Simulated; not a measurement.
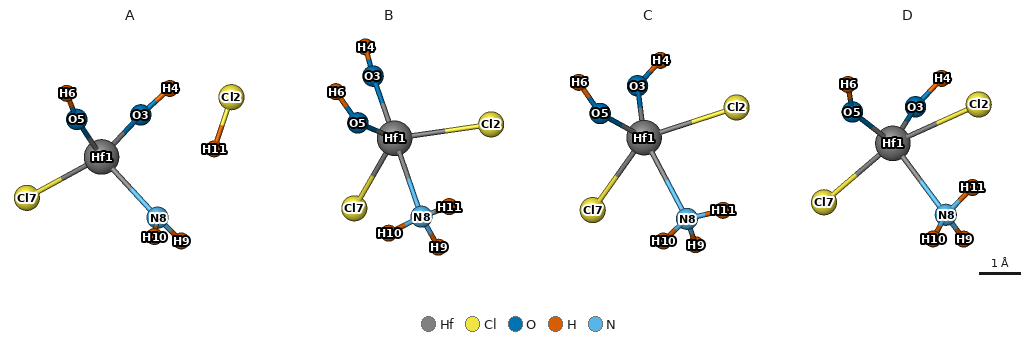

4 geometries from one relaxation of HfNH5O2Cl2, in shuffled order. Style: ball-and-stick. Shown at a tilt.

The run was meant to prepare an end point of a later path (reaction) calculation, from a guessed geometry; whether the relaxed structure still is that end point isn't judged here.

These are results of RKS PBE/def2-SVP, not measurements. Set-up: no spin polarisation; force threshold 0.03 eV/Å; at most 50 steps.

Question: Order the frames from highest to lowest energy.

Answer: A, D, C, B. They are steps 0, 9, 16, 29, at +42.7 kcal/mol, +15.0 kcal/mol, +4.26 kcal/mol relative to the last. The largest move after the best rigid fit is that of H4, 1.92 Å. By element the largest moves are H 1.92 Å, Cl 1.74 Å, O 1.19 Å, Hf 0.96 Å, N 0.56 Å. Near-neighbour distances that change, for instance: Cl2–H11 1.349 → 3.075 Å, Hf1–Cl2 3.723 → 2.416 Å, N8–H11 2.246 → 1.030 Å, Hf1–N8 2.165 → 2.442 Å. New bonds form, among them: Hf1–Cl2 (3.72 → 2.42 Å), N8–H11 (2.25 → 1.03 Å). Bonds break, among them: Cl2–H11 (1.35 → 3.08 Å). Among the angles between lasting bonds that change: O3–Hf1–N8 106.1° → 179.3°, Hf1–O5–H6 167.0° → 127.6°, Hf1–O3–H4 136.4° → 171.9°. After 26 accepted moves (29 points after the start) the energy has fallen by 42.7 kcal/mol. Largest force component: 1.1 eV/Å at the start, 0.0079 eV/Å at the end. The line search rejected the trial steps at points 23, 26, 28 of the run, counted from 0. The forces were under the threshold at step 25 (counted from 0), but the run went on from there. Cost: 67 s on 4 threads of Arm Neoverse V1 (shared host), peak memory 0.21 GiB.

Limits of the set-up: the start holds two separate molecules, 2.2 Å apart at their closest, whose relative position is a soft coordinate and is computed without a dispersion correction.
